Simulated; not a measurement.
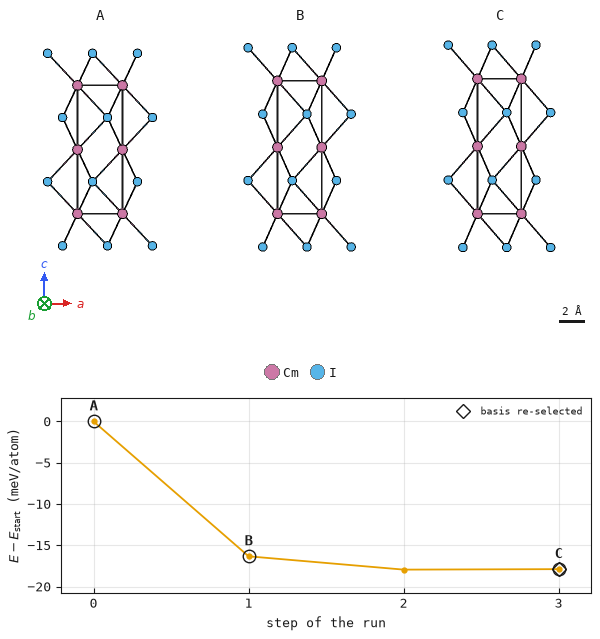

Frames of a relaxation of a crystal of CmI (built on the LaI-type type) (coarse preliminary run), marked on the history of the run. A ball-and-stick model of the cell of the calculation, seen along the b axis.

Method: DFT PBE, scalar-relativistic, plane waves, PAW.

Input
```yaml
crystal:
  lattice:
    - [4.1965331649, -1.0e-10, 0.0]
    - [-2.0982665824, 3.6343043286, 0.0]
    - [0.0, 0.0, 10.3727773332]
  atoms:
    - { symbol: Cm, position: [0.0, 0.0, 0.0], spin: 7.36 }
    - { symbol: Cm, position: [0.0, 0.0, 0.5], spin: 7.36 }
    - { symbol: I, position: [0.3333333333, 0.6666666667, 0.25] }
    - { symbol: I, position: [0.6666666667, 0.3333333333, 0.75] }
basis:
  ecutwfc: 420
  ecutrho_ratio: 4
kpoints:
  mp_grid: { grid: [6, 6, 2] }
hamiltonian:
  xc: pbe
scf:
  occupations: { method: gaussian, width: 0.05 }
  lower_state_search: "off"
output:
  forces: true
  stress: true
  eigenvalues: true
  populations: true
magnetization:
  spin_polarized: true
relax:
  f_tol: 0.04
  max_steps: 40
  cell: { stress_tol: 0.4, fix: [volume] }
checkpoint:
  read: start.run
  write: ck
  compress: false
  write_wavefunctions: false
  write_every: 100000
```

Run as
```bash
dft run input.yaml --threads 2 --pin off --max-ram 3072MiB --backend cpu --events-out ev --progress --plain --runs-dir out
```

### What happens along the run?

The atoms keep their places relative to the cell (all moves are under 0.005 Å). The drawn cell changes at constant volume: a = b 4.197 → 4.092 Å (−2.5 %), c 10.373 → 10.907 Å (+5.2 %). Among the contacts that change: Cm1–I3 3.549 → 3.608 Å. Bond angles that change, for instance: Cm1–I3–Cm2 93.9° → 98.2°, I3–Cm1–I3 72.5° → 69.1°, Cm1–I3–Cm1 72.5° → 69.1°. The space group stays P6_3/mmc (No. 194). The energy falls by 17.9 meV per atom in 2 accepted moves (3 points after the start). All forces vanish by symmetry, so only the cell relaxes. Pressure: −4.43 GPa at the start and −4.35 GPa at the end. The SCF was repeated once at an unchanged geometry on a basis and grid sized afresh for the cell, which shifted the energy by 0.1 meV per atom at most. The run may lie on a higher electronic state than the lowest, so the end point isn't shown to be the ground-state structure. From step 0 to 1: energy −16.3 meV per atom. From step 1 to 3: energy −1.6 meV per atom.

```tsv
step	E − E(0), meV/atom	pressure, GPa	note
0	0.00	-4.43	
1	-16.33	-4.39	
2	-17.94	-4.35	
3	-17.89	-4.35	same geometry, new basis
```

Timing: the PBE fixed-volume relaxation behind this (4 atoms in its input) took 32 s on 2 threads of Arm Neoverse V1, with a peak memory of 0.56 GiB. The host was shared, and the program was a development build.
